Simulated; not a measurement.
Single-point calculation, with input and output: Te₃ (charge +1)

- system: Te₃, charge +1, multiplicity 2
- method: UKS wB97X-V/STO-3G

The geometry comes from this level: r2SCAN-D4/def2-SVP.

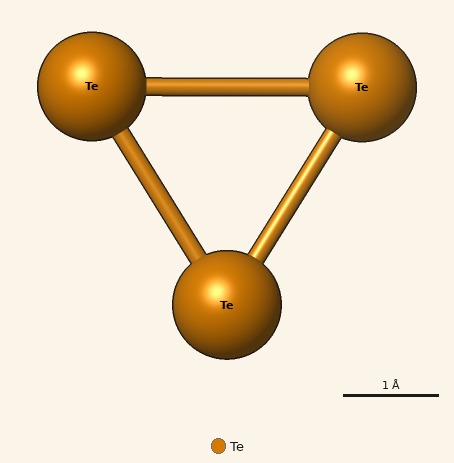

Figure 1. The structure as given in the input (ball-and-stick view, seen on its broad side). Bond lengths as drawn: Te–Te 2.70 to 2.85 Å.

The input:
```yaml
crystal:
  periodic: [true, true, true]
  atoms:
    - {symbol: Te, position_ang: [1.609197, -0.103896, 0.146300]}
    - {symbol: Te, position_ang: [-0.802089, -1.299038, -0.100081]}
    - {symbol: Te, position_ang: [-0.807118, 1.402934, -0.046219]}
basis:
  gaussian: {orbitals: STO-3G}
total_charge: 1
magnetization: {spin_polarized: true, initial_magnetization: 1}
hamiltonian: {xc: {name: wB97X-V}}
scf: {omitted_lower_state_checks: [starts]}
output: {forces: true}
```

Hardware: 4 threads of Arm Neoverse V1, 23 GiB of memory available, shared host.

Launched with:
```bash
dft run in.yaml --threads 4 --pin off --events-out ev --progress --plain --max-ram 3916MiB
```

The program's output:
```
Error: YAML parse error: error: line 2 column 3: crystal: missing field `lattice` (a structure is typed as `lattice` and `atoms`, a molecule's as `atoms` in Å alone, or read from a run's directory, `checkpoint`)
 --> <input>:2:3
  |
1 | crystal:
2 |   periodic: [true, true, true]
  |   ^ crystal: missing field `lattice` (a structure is typed as `lattice` and `atoms`, a molecule's as `atoms` in Å alone, or read from a run's directory, `checkpoint`)
3 |   atoms:
4 |     - {symbol: Te, position_ang: [1.609197, -0.103896, 0.146300]}
  |
```

What the run reported:

- outcome: refused by the program

What went wrong:

A setting was made wrong on purpose: periodic. The program refused the input: “YAML parse error: error: line 2 column 3: crystal: missing field `lattice` (a structure is typed as `lattice` and `atoms`, a molecule's as `atoms` in Å alone, or read from a run's directory, `checkpoint`) --> <input>:2:3 | 1 | crystal: 2 | periodic: [true, true, true] | ^ crystal: missing field `lattice` (a structure …”

Time and hardware: the run behind this (3 atoms in its input) lasted 0.05 s of wall time on 4 threads of Arm Neoverse V1. The machine was shared with other jobs. The program was a development build.
